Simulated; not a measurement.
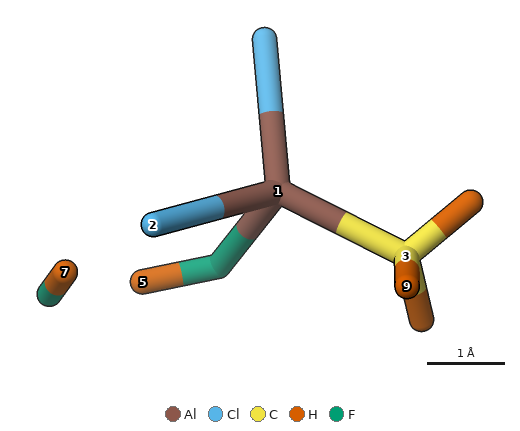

The input geometry (stick view, seen at a tilt; atoms are numbered from 1 in the order of the input). Sticks mark near contacts. Bond lengths as drawn: Al–C 1.93 Å, Al–Cl 2.11 to 2.22 Å, Al–F 1.89 Å, C–H 1.10 Å and F–H 0.98 to 1.02 Å.

**Molecular dynamics, with input and output: CH₅AlCl₂F₂ (part 1 of 3)**

- system: CH₅AlCl₂F₂
- method: RKS r2SCANh-D4/def2-SVP

It belongs to a series of runs on one base structure; here: dynamics from the highest image of the converged band. Figures and captions count atoms from 1; the log counts them from 0 in places.

Input file
```yaml
crystal:
  periodic: [false, false, false]
  atoms:
    - { symbol: Al, position_ang: [0.065481, -0.392286, 0.549214] }
    - { symbol: Cl, position_ang: [-1.313334, 1.297875, 0.965786] }
    - { symbol: C, position_ang: [-0.653048, -1.764072, -0.603235] }
    - { symbol: Cl, position_ang: [1.244023, -0.789213, 2.257874] }
    - { symbol: H, position_ang: [1.152546, 1.663906, -0.394471] }
    - { symbol: F, position_ang: [1.237648, 0.651409, -0.510701] }
    - { symbol: H, position_ang: [-0.076224, 2.593397, 0.360899] }
    - { symbol: F, position_ang: [0.751052, 2.881621, -0.083305] }
    - { symbol: H, position_ang: [-1.74243, -1.660444, -0.718406] }
    - { symbol: H, position_ang: [-0.211655, -1.709232, -1.610476] }
    - { symbol: H, position_ang: [-0.454056, -2.773063, -0.21308] }
basis:
  gaussian: { orbitals: def2-SVP }
hamiltonian:
  xc: r2scanh
  dispersion: d4
md:
  timestep: 0.5
  n_steps: 200
  ensemble: nve
  temperature: 100.0
  initial_velocities: maxwell_boltzmann
  seed: 8225
```

Hardware: 4 threads of Arm Neoverse N1, 16 GiB of memory available, shared host.

Run as:
```bash
dft run input.yaml --threads 4 --pin off --max-ram 5120MiB --backend cpu --events-out ev --progress --plain --runs-dir out
```

Output
```
Engine: dft, aarch64-unknown-linux-gnu
Functional definition: r2SCANh
  parameter a = 0.1
  parameter k0 = 0.174
  parameter k1 = 0.065
  parameter a1 = 4.9479
  exchange = (1 - a)*r2scan_x(k0 = k0, k1 = k1, a1 = a1) + a*exact_x
  correlation = r2scan_c
1232 factors; integrals over basis functions are off by at most 4.0e-4 eV
mean field evaluation 1: about -38172.8134 eV, gradient 5.6e1 eV
mean field evaluation 2: about -38169.4315 eV, gradient 6.5e1 eV
mean field evaluation 4: about -38179.4823 eV, gradient 1.8e0 eV
mean field evaluation 8: about -38179.4986 eV, gradient 1.2e-1 eV
mean field evaluation 16: about -38179.4987 eV, gradient 4.7e-5 eV
mean field -38179.49865522 eV, -1403.0706965858 hartree, gradient 4.7e-5 eV, S^2 0.000000; 0 other end points of the search recorded, 0 dependent functions left out
the calculation of the forces begins
reference -38179.49866483 eV, -1403.0706969387 hartree; 38, 38 occupied and 83, 83 virtual orbitals, 1232 factors
md step     0: t =     0.00 fs  T =   100.0 K  F+E_penalty+E_count = -38179.56883569 eV  E_kin = 0.116334 eV  conserved = -38179.45250169 eV  (26 SCF iters)
these checks for a lower state are left out or cut short: starts, cluster_reference, orbital_swaps, neighbouring_geometries, increment
1232 factors; integrals over basis functions are off by at most 4.0e-4 eV
mean field -38179.49601316 eV, -1403.0705994919 hartree, gradient 9.9e-6 eV, S^2 0.000000; 0 other end points of the search recorded, 0 dependent functions left out
the calculation of the forces begins
reference -38179.49602276 eV, -1403.0705998446 hartree; 38, 38 occupied and 83, 83 virtual orbitals, 1232 factors
md step     1: t =     0.50 fs  T =    97.8 K  F+E_penalty+E_count = -38179.56620329 eV  E_kin = 0.113731 eV  conserved = -38179.45247192 eV  (29 SCF iters)
[... from here on the SCF iterations and repeated set-up lines of each step are left out, up to the last step ...]
md step     2: t =     1.00 fs  T =    91.8 K  F+E_penalty+E_count = -38179.55916121 eV  E_kin = 0.106783 eV  conserved = -38179.45237864 eV  (29 SCF iters)
md step     3: t =     1.50 fs  T =    83.3 K  F+E_penalty+E_count = -38179.54920378 eV  E_kin = 0.096959 eV  conserved = -38179.45224463 eV  (29 SCF iters)
md step     4: t =     2.00 fs  T =    74.2 K  F+E_penalty+E_count = -38179.53845458 eV  E_kin = 0.086349 eV  conserved = -38179.45210541 eV  (29 SCF iters)
md step     5: t =     2.50 fs  T =    66.3 K  F+E_penalty+E_count = -38179.52910554 eV  E_kin = 0.077105 eV  conserved = -38179.45200059 eV  (23 SCF iters)
md step     6: t =     3.00 fs  T =    60.9 K  F+E_penalty+E_count = -38179.52280146 eV  E_kin = 0.070841 eV  conserved = -38179.45196061 eV  (23 SCF iters)
md step     7: t =     3.50 fs  T =    58.6 K  F+E_penalty+E_count = -38179.52017308 eV  E_kin = 0.068179 eV  conserved = -38179.45199433 eV  (23 SCF iters)
md step     8: t =     4.00 fs  T =    59.0 K  F+E_penalty+E_count = -38179.52070240 eV  E_kin = 0.068617 eV  conserved = -38179.45208498 eV  (23 SCF iters)
md step     9: t =     4.50 fs  T =    60.8 K  F+E_penalty+E_count = -38179.52297825 eV  E_kin = 0.070781 eV  conserved = -38179.45219731 eV  (29 SCF iters)
md step    10: t =     5.00 fs  T =    62.7 K  F+E_penalty+E_count = -38179.52523422 eV  E_kin = 0.072942 eV  conserved = -38179.45229251 eV  (29 SCF iters)
md step    11: t =     5.50 fs  T =    63.3 K  F+E_penalty+E_count = -38179.52595057 eV  E_kin = 0.073609 eV  conserved = -38179.45234168 eV  (29 SCF iters)
md step    12: t =     6.00 fs  T =    61.9 K  F+E_penalty+E_count = -38179.52430951 eV  E_kin = 0.071976 eV  conserved = -38179.45233367 eV  (29 SCF iters)
md step    13: t =     6.50 fs  T =    58.5 K  F+E_penalty+E_count = -38179.52037684 eV  E_kin = 0.068100 eV  conserved = -38179.45227666 eV  (30 SCF iters)
md step    14: t =     7.00 fs  T =    54.0 K  F+E_penalty+E_count = -38179.51498313 eV  E_kin = 0.062789 eV  conserved = -38179.45219410 eV  (30 SCF iters)
md step    15: t =     7.50 fs  T =    49.2 K  F+E_penalty+E_count = -38179.50936516 eV  E_kin = 0.057249 eV  conserved = -38179.45211631 eV  (29 SCF iters)
md step    16: t =     8.00 fs  T =    45.2 K  F+E_penalty+E_count = -38179.50469715 eV  E_kin = 0.052627 eV  conserved = -38179.45206981 eV  (28 SCF iters)
md step    17: t =     8.50 fs  T =    42.6 K  F+E_penalty+E_count = -38179.50168113 eV  E_kin = 0.049614 eV  conserved = -38179.45206705 eV  (28 SCF iters)
md step    18: t =     9.00 fs  T =    41.5 K  F+E_penalty+E_count = -38179.50035213 eV  E_kin = 0.048250 eV  conserved = -38179.45210197 eV  (23 SCF iters)
md step    19: t =     9.50 fs  T =    41.3 K  F+E_penalty+E_count = -38179.50016608 eV  E_kin = 0.048012 eV  conserved = -38179.45215399 eV  (27 SCF iters)
md step    20: t =    10.00 fs  T =    41.4 K  F+E_penalty+E_count = -38179.50031133 eV  E_kin = 0.048113 eV  conserved = -38179.45219823 eV  (23 SCF iters)
md step    21: t =    10.50 fs  T =    41.2 K  F+E_penalty+E_count = -38179.50008925 eV  E_kin = 0.047873 eV  conserved = -38179.45221645 eV  (23 SCF iters)
md step    22: t =    11.00 fs  T =    40.4 K  F+E_penalty+E_count = -38179.49919801 eV  E_kin = 0.046995 eV  conserved = -38179.45220334 eV  (23 SCF iters)
md step    23: t =    11.50 fs  T =    39.2 K  F+E_penalty+E_count = -38179.49782030 eV  E_kin = 0.045654 eV  conserved = -38179.45216649 eV  (23 SCF iters)
md step    24: t =    12.00 fs  T =    38.2 K  F+E_penalty+E_count = -38179.49651078 eV  E_kin = 0.044389 eV  conserved = -38179.45212186 eV  (23 SCF iters)
md step    25: t =    12.50 fs  T =    37.7 K  F+E_penalty+E_count = -38179.49595071 eV  E_kin = 0.043863 eV  conserved = -38179.45208762 eV  (23 SCF iters)
md step    26: t =    13.00 fs  T =    38.3 K  F+E_penalty+E_count = -38179.49666580 eV  E_kin = 0.044587 eV  conserved = -38179.45207851 eV  (29 SCF iters)
md step    27: t =    13.50 fs  T =    40.1 K  F+E_penalty+E_count = -38179.49879541 eV  E_kin = 0.046693 eV  conserved = -38179.45210216 eV  (29 SCF iters)
md step    28: t =    14.00 fs  T =    42.8 K  F+E_penalty+E_count = -38179.50197507 eV  E_kin = 0.049818 eV  conserved = -38179.45215701 eV  (29 SCF iters)
md step    29: t =    14.50 fs  T =    45.7 K  F+E_penalty+E_count = -38179.50536451 eV  E_kin = 0.053132 eV  conserved = -38179.45223202 eV  (29 SCF iters)
md step    30: t =    15.00 fs  T =    47.7 K  F+E_penalty+E_count = -38179.50782667 eV  E_kin = 0.055519 eV  conserved = -38179.45230777 eV  (29 SCF iters)
md step    31: t =    15.50 fs  T =    48.0 K  F+E_penalty+E_count = -38179.50823605 eV  E_kin = 0.055876 eV  conserved = -38179.45235981 eV  (29 SCF iters)
md step    32: t =    16.00 fs  T =    46.0 K  F+E_penalty+E_count = -38179.50585967 eV  E_kin = 0.053495 eV  conserved = -38179.45236480 eV  (29 SCF iters)
md step    33: t =    16.50 fs  T =    41.6 K  F+E_penalty+E_count = -38179.50071063 eV  E_kin = 0.048401 eV  conserved = -38179.45230953 eV  (29 SCF iters)
md step    34: t =    17.00 fs  T =    35.7 K  F+E_penalty+E_count = -38179.49373601 eV  E_kin = 0.041536 eV  conserved = -38179.45219989 eV  (29 SCF iters)
md step    35: t =    17.50 fs  T =    29.8 K  F+E_penalty+E_count = -38179.48670691 eV  E_kin = 0.034642 eV  conserved = -38179.45206468 eV  (23 SCF iters)
md step    36: t =    18.00 fs  T =    25.6 K  F+E_penalty+E_count = -38179.48176120 eV  E_kin = 0.029812 eV  conserved = -38179.45194894 eV  (22 SCF iters)
md step    37: t =    18.50 fs  T =    24.8 K  F+E_penalty+E_count = -38179.48070823 eV  E_kin = 0.028812 eV  conserved = -38179.45189646 eV  (22 SCF iters)
md step    38: t =    19.00 fs  T =    27.9 K  F+E_penalty+E_count = -38179.48436201 eV  E_kin = 0.032433 eV  conserved = -38179.45192916 eV  (22 SCF iters)
md step    39: t =    19.50 fs  T =    34.5 K  F+E_penalty+E_count = -38179.49220970 eV  E_kin = 0.040174 eV  conserved = -38179.45203565 eV  (23 SCF iters)
md step    40: t =    20.00 fs  T =    43.3 K  F+E_penalty+E_count = -38179.50258391 eV  E_kin = 0.050407 eV  conserved = -38179.45217668 eV  (23 SCF iters)
md step    41: t =    20.50 fs  T =    52.4 K  F+E_penalty+E_count = -38179.51325940 eV  E_kin = 0.060955 eV  conserved = -38179.45230394 eV  (27 SCF iters)
md step    42: t =    21.00 fs  T =    60.0 K  F+E_penalty+E_count = -38179.52219520 eV  E_kin = 0.069815 eV  conserved = -38179.45238054 eV  (30 SCF iters)
md step    43: t =    21.50 fs  T =    65.1 K  F+E_penalty+E_count = -38179.52811301 eV  E_kin = 0.075720 eV  conserved = -38179.45239274 eV  (30 SCF iters)
md step    44: t =    22.00 fs  T =    67.4 K  F+E_penalty+E_count = -38179.53072758 eV  E_kin = 0.078378 eV  conserved = -38179.45234961 eV  (29 SCF iters)
md step    45: t =    22.50 fs  T =    67.3 K  F+E_penalty+E_count = -38179.53062517 eV  E_kin = 0.078350 eV  conserved = -38179.45227483 eV  (28 SCF iters)
md step    46: t =    23.00 fs  T =    65.9 K  F+E_penalty+E_count = -38179.52891205 eV  E_kin = 0.076717 eV  conserved = -38179.45219535 eV  (29 SCF iters)
md step    47: t =    23.50 fs  T =    64.2 K  F+E_penalty+E_count = -38179.52679793 eV  E_kin = 0.074665 eV  conserved = -38179.45213302 eV  (29 SCF iters)
md step    48: t =    24.00 fs  T =    62.9 K  F+E_penalty+E_count = -38179.52524689 eV  E_kin = 0.073146 eV  conserved = -38179.45210078 eV  (29 SCF iters)
md step    49: t =    24.50 fs  T =    62.5 K  F+E_penalty+E_count = -38179.52476699 eV  E_kin = 0.072666 eV  conserved = -38179.45210148 eV  (29 SCF iters)
md step    50: t =    25.00 fs  T =    62.9 K  F+E_penalty+E_count = -38179.52535675 eV  E_kin = 0.073227 eV  conserved = -38179.45212951 eV  (29 SCF iters)
md step    51: t =    25.50 fs  T =    64.0 K  F+E_penalty+E_count = -38179.52658799 eV  E_kin = 0.074415 eV  conserved = -38179.45217325 eV  (23 SCF iters)
md step    52: t =    26.00 fs  T =    65.0 K  F+E_penalty+E_count = -38179.52778712 eV  E_kin = 0.075569 eV  conserved = -38179.45221776 eV  (23 SCF iters)
md step    53: t =    26.50 fs  T =    65.3 K  F+E_penalty+E_count = -38179.52826979 eV  E_kin = 0.076022 eV  conserved = -38179.45224810 eV  (23 SCF iters)
md step    54: t =    27.00 fs  T =    64.7 K  F+E_penalty+E_count = -38179.52757546 eV  E_kin = 0.075322 eV  conserved = -38179.45225306 eV  (23 SCF iters)
md step    55: t =    27.50 fs  T =    63.1 K  F+E_penalty+E_count = -38179.52564021 eV  E_kin = 0.073411 eV  conserved = -38179.45222942 eV  (22 SCF iters)
md step    56: t =    28.00 fs  T =    60.7 K  F+E_penalty+E_count = -38179.52284249 eV  E_kin = 0.070658 eV  conserved = -38179.45218482 eV  (23 SCF iters)
md step    57: t =    28.50 fs  T =    58.2 K  F+E_penalty+E_count = -38179.51987966 eV  E_kin = 0.067742 eV  conserved = -38179.45213716 eV  (23 SCF iters)
md step    58: t =    29.00 fs  T =    56.2 K  F+E_penalty+E_count = -38179.51749032 eV  E_kin = 0.065382 eV  conserved = -38179.45210846 eV  (29 SCF iters)
md step    59: t =    29.50 fs  T =    55.0 K  F+E_penalty+E_count = -38179.51611845 eV  E_kin = 0.064004 eV  conserved = -38179.45211488 eV  (29 SCF iters)
md step    60: t =    30.00 fs  T =    54.6 K  F+E_penalty+E_count = -38179.51567161 eV  E_kin = 0.063514 eV  conserved = -38179.45215759 eV  (29 SCF iters)
md step    61: t =    30.50 fs  T =    54.4 K  F+E_penalty+E_count = -38179.51550911 eV  E_kin = 0.063289 eV  conserved = -38179.45222017 eV  (29 SCF iters)
md step    62: t =    31.00 fs  T =    53.7 K  F+E_penalty+E_count = -38179.51469657 eV  E_kin = 0.062422 eV  conserved = -38179.45227484 eV  (27 SCF iters)
md step    63: t =    31.50 fs  T =    51.7 K  F+E_penalty+E_count = -38179.51243091 eV  E_kin = 0.060136 eV  conserved = -38179.45229455 eV  (29 SCF iters)
md step    64: t =    32.00 fs  T =    48.3 K  F+E_penalty+E_count = -38179.50845242 eV  E_kin = 0.056188 eV  conserved = -38179.45226479 eV  (29 SCF iters)
md step    65: t =    32.50 fs  T =    43.9 K  F+E_penalty+E_count = -38179.50326269 eV  E_kin = 0.051072 eV  conserved = -38179.45219041 eV  (29 SCF iters)
md step    66: t =    33.00 fs  T =    39.5 K  F+E_penalty+E_count = -38179.49804637 eV  E_kin = 0.045952 eV  conserved = -38179.45209428 eV  (23 SCF iters)
md step    67: t =    33.50 fs  T =    36.4 K  F+E_penalty+E_count = -38179.49431358 eV  E_kin = 0.042304 eV  conserved = -38179.45200975 eV  (23 SCF iters)
md step    68: t =    34.00 fs  T =    35.6 K  F+E_penalty+E_count = -38179.49338595 eV  E_kin = 0.041418 eV  conserved = -38179.45196767 eV  (23 SCF iters)
md step    69: t =    34.50 fs  T =    37.8 K  F+E_penalty+E_count = -38179.49591862 eV  E_kin = 0.043933 eV  conserved = -38179.45198514 eV  (22 SCF iters)
md step    70: t =    35.00 fs  T =    42.6 K  F+E_penalty+E_count = -38179.50163728 eV  E_kin = 0.049578 eV  conserved = -38179.45205896 eV  (23 SCF iters)
md step    71: t =    35.50 fs  T =    49.2 K  F+E_penalty+E_count = -38179.50938516 eV  E_kin = 0.057217 eV  conserved = -38179.45216795 eV  (23 SCF iters)
md step    72: t =    36.00 fs  T =    56.0 K  F+E_penalty+E_count = -38179.51744675 eV  E_kin = 0.065165 eV  conserved = -38179.45228204 eV  (29 SCF iters)
md step    73: t =    36.50 fs  T =    61.6 K  F+E_penalty+E_count = -38179.52401622 eV  E_kin = 0.071644 eV  conserved = -38179.45237192 eV  (29 SCF iters)
md step    74: t =    37.00 fs  T =    64.7 K  F+E_penalty+E_count = -38179.52765734 eV  E_kin = 0.075240 eV  conserved = -38179.45241687 eV  (29 SCF iters)
md step    75: t =    37.50 fs  T =    64.7 K  F+E_penalty+E_count = -38179.52763575 eV  E_kin = 0.075228 eV  conserved = -38179.45240819 eV  (29 SCF iters)
md step    76: t =    38.00 fs  T =    61.6 K  F+E_penalty+E_count = -38179.52406277 eV  E_kin = 0.071713 eV  conserved = -38179.45234975 eV  (29 SCF iters)
md step    77: t =    38.50 fs  T =    56.4 K  F+E_penalty+E_count = -38179.51783386 eV  E_kin = 0.065576 eV  conserved = -38179.45225815 eV  (29 SCF iters)
md step    78: t =    39.00 fs  T =    50.0 K  F+E_penalty+E_count = -38179.51037295 eV  E_kin = 0.058215 eV  conserved = -38179.45215786 eV  (29 SCF iters)
md step    79: t =    39.50 fs  T =    44.0 K  F+E_penalty+E_count = -38179.50324455 eV  E_kin = 0.051169 eV  conserved = -38179.45207548 eV  (23 SCF iters)
md step    80: t =    40.00 fs  T =    39.3 K  F+E_penalty+E_count = -38179.49773872 eV  E_kin = 0.045708 eV  conserved = -38179.45203032 eV  (23 SCF iters)
md step    81: t =    40.50 fs  T =    36.6 K  F+E_penalty+E_count = -38179.49456965 eV  E_kin = 0.042542 eV  conserved = -38179.45202731 eV  (23 SCF iters)
md step    82: t =    41.00 fs  T =    35.9 K  F+E_penalty+E_count = -38179.49379654 eV  E_kin = 0.041741 eV  conserved = -38179.45205596 eV  (22 SCF iters)
md step    83: t =    41.50 fs  T =    36.9 K  F+E_penalty+E_count = -38179.49498114 eV  E_kin = 0.042884 eV  conserved = -38179.45209669 eV  (27 SCF iters)
md step    84: t =    42.00 fs  T =    39.0 K  F+E_penalty+E_count = -38179.49748645 eV  E_kin = 0.045355 eV  conserved = -38179.45213104 eV  (24 SCF iters)
md step    85: t =    42.50 fs  T =    41.8 K  F+E_penalty+E_count = -38179.50076325 eV  E_kin = 0.048613 eV  conserved = -38179.45214982 eV  (23 SCF iters)
md step    86: t =    43.00 fs  T =    45.0 K  F+E_penalty+E_count = -38179.50449819 eV  E_kin = 0.052343 eV  conserved = -38179.45215561 eV  (23 SCF iters)
md step    87: t =    43.50 fs  T =    48.5 K  F+E_penalty+E_count = -38179.50858410 eV  E_kin = 0.056425 eV  conserved = -38179.45215903 eV  (23 SCF iters)
md step    88: t =    44.00 fs  T =    52.3 K  F+E_penalty+E_count = -38179.51296447 eV  E_kin = 0.060793 eV  conserved = -38179.45217181 eV  (29 SCF iters)
md step    89: t =    44.50 fs  T =    56.1 K  F+E_penalty+E_count = -38179.51745770 eV  E_kin = 0.065258 eV  conserved = -38179.45219992 eV  (29 SCF iters)
md step    90: t =    45.00 fs  T =    59.7 K  F+E_penalty+E_count = -38179.52166482 eV  E_kin = 0.069425 eV  conserved = -38179.45223998 eV  (29 SCF iters)
md step    91: t =    45.50 fs  T =    62.5 K  F+E_penalty+E_count = -38179.52501825 eV  E_kin = 0.072739 eV  conserved = -38179.45227964 eV  (29 SCF iters)
md step    92: t =    46.00 fs  T =    64.2 K  F+E_penalty+E_count = -38179.52696199 eV  E_kin = 0.074659 eV  conserved = -38179.45230306 eV  (29 SCF iters)
md step    93: t =    46.50 fs  T =    64.4 K  F+E_penalty+E_count = -38179.52718650 eV  E_kin = 0.074888 eV  conserved = -38179.45229821 eV  (29 SCF iters)
md step    94: t =    47.00 fs  T =    63.2 K  F+E_penalty+E_count = -38179.52580660 eV  E_kin = 0.073543 eV  conserved = -38179.45226349 eV  (29 SCF iters)
md step    95: t =    47.50 fs  T =    61.2 K  F+E_penalty+E_count = -38179.52338488 eV  E_kin = 0.071175 eV  conserved = -38179.45220943 eV  (29 SCF iters)
md step    96: t =    48.00 fs  T =    59.0 K  F+E_penalty+E_count = -38179.52077392 eV  E_kin = 0.068620 eV  conserved = -38179.45215421 eV  (23 SCF iters)
md step    97: t =    48.50 fs  T =    57.4 K  F+E_penalty+E_count = -38179.51884376 eV  E_kin = 0.066728 eV  conserved = -38179.45211532 eV  (23 SCF iters)
md step    98: t =    49.00 fs  T =    56.8 K  F+E_penalty+E_count = -38179.51821676 eV  E_kin = 0.066114 eV  conserved = -38179.45210242 eV  (23 SCF iters)
md step    99: t =    49.50 fs  T =    57.6 K  F+E_penalty+E_count = -38179.51910892 eV  E_kin = 0.066992 eV  conserved = -38179.45211680 eV  (29 SCF iters)
md step   100: t =    50.00 fs  T =    59.4 K  F+E_penalty+E_count = -38179.52129566 eV  E_kin = 0.069141 eV  conserved = -38179.45215438 eV  (29 SCF iters)
md step   101: t =    50.50 fs  T =    61.9 K  F+E_penalty+E_count = -38179.52416534 eV  E_kin = 0.071957 eV  conserved = -38179.45220802 eV  (29 SCF iters)
md step   102: t =    51.00 fs  T =    64.1 K  F+E_penalty+E_count = -38179.52683041 eV  E_kin = 0.074563 eV  conserved = -38179.45226724 eV  (29 SCF iters)
md step   103: t =    51.50 fs  T =    65.3 K  F+E_penalty+E_count = -38179.52829885 eV  E_kin = 0.075981 eV  conserved = -38179.45231761 eV  (28 SCF iters)
md step   104: t =    52.00 fs  T =    64.8 K  F+E_penalty+E_count = -38179.52770800 eV  E_kin = 0.075364 eV  conserved = -38179.45234380 eV  (27 SCF iters)
md step   105: t =    52.50 fs  T =    62.1 K  F+E_penalty+E_count = -38179.52457404 eV  E_kin = 0.072240 eV  conserved = -38179.45233454 eV  (29 SCF iters)
```

The r2SCANh-D4/def2-SVP dynamics run behind this (11 atoms in its input) took 18 min on 4 threads of Arm Neoverse N1. The machine was shared with other jobs. The program was a development build.
